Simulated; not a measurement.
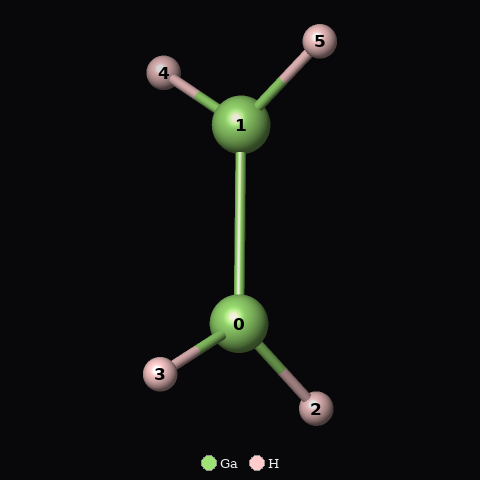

Starting geometry of the run. Atoms are numbered from 0, in the order of the input.

Input:

```yaml
crystal:
  periodic: [false, false, false]
  atoms:
    - {symbol: Ga, position_ang: [-0.283426, -1.200174, -0.117568]}
    - {symbol: Ga, position_ang: [0.296687, 1.178921, 0.103063]}
    - {symbol: H, position_ang: [0.450964, -2.323104, 0.712732]}
    - {symbol: H, position_ang: [-1.412658, -1.700694, -1.099416]}
    - {symbol: H, position_ang: [1.401266, 1.858157, -0.796077]}
    - {symbol: H, position_ang: [-0.410634, 2.122793, 1.151064]}
basis:
  gaussian: {orbitals: "6-31G*"}
hamiltonian: {xc: {name: PBE}}
md: {timestep: 1 fs, n_steps: 50, ensemble: nvt_nose_hoover, temperature: 300, initial_velocities: maxwell_boltzmann, seed: 293}
```

Command:

```sh
dft run in.yaml --threads 2 --pin off --events-out ev --progress --plain --max-ram 4352MiB
```

Result (its end):

```
mean field -104789.05837321 eV, -3850.9268666404 hartree, gradient 4.9e-5 eV, S^2 0.000000; 0 other end points of the search recorded, 0 dependent functions left out
the calculation of the forces begins
reference -104789.05843406 eV, -3850.9268688769 hartree; 33, 33 occupied and 45, 45 virtual orbitals, 968 factors
md step    49: t =    49.00 fs  T =   191.0 K  F+E_penalty+E_count = -104789.05837321 eV  E_kin = 0.098743 eV  conserved = -104788.96657600 eV  (24 SCF iters)
these checks for a lower state are left out or cut short: starts, cluster_reference, orbital_swaps, neighbouring_geometries, increment
968 factors; their error is unknown
mean field -104789.04875887 eV, -3850.9265133201 hartree, gradient 5.0e-5 eV, S^2 0.000000; 0 other end points of the search recorded, 0 dependent functions left out
the calculation of the forces begins
reference -104789.04881972 eV, -3850.9265155565 hartree; 33, 33 occupied and 45, 45 virtual orbitals, 968 factors
968 factors; their error is unknown
mean field -104789.04875887 eV, -3850.9265133201 hartree, gradient 5.0e-5 eV, S^2 0.000000; 1 other end points of the search recorded, 0 dependent functions left out
the calculation of the forces begins
reference -104789.04881972 eV, -3850.9265155565 hartree; 33, 33 occupied and 45, 45 virtual orbitals, 968 factors
md step    50: t =    50.00 fs  T =   174.1 K  F+E_penalty+E_count = -104789.04875887 eV  E_kin = 0.090023 eV  conserved = -104788.96617713 eV  (25 SCF iters)
Total energy: -104789.04881972 eV, -3850.9265155565 hartree
Atom 0 at    -0.296704    -1.256154    -0.122405 Å, force    -0.273839     0.676315    -0.377790 eV/Å
Atom 1 at     0.305390     1.236730     0.109543 Å, force    -0.055655    -1.086143    -0.060308 eV/Å
Atom 2 at     0.507955    -2.375291     0.619475 Å, force     0.207541    -0.226861     0.243155 eV/Å
Atom 3 at    -1.418598    -1.818815    -1.141139 Å, force     0.145456     0.146478     0.170442 eV/Å
Atom 4 at     1.491755     1.761970    -0.757374 Å, force     0.317640     0.159947    -0.351340 eV/Å
Atom 5 at    -0.235694     2.262784     1.133636 Å, force    -0.341142     0.330263     0.375841 eV/Å
Dipole moment:    -0.026903     0.035433     0.025522 e Å
```

Self-consistency was reached.

Timing: the run behind this (6 atoms in its input) took 52 s on 2 threads of Arm Neoverse V2. The host was shared with other jobs. The program was a development build.
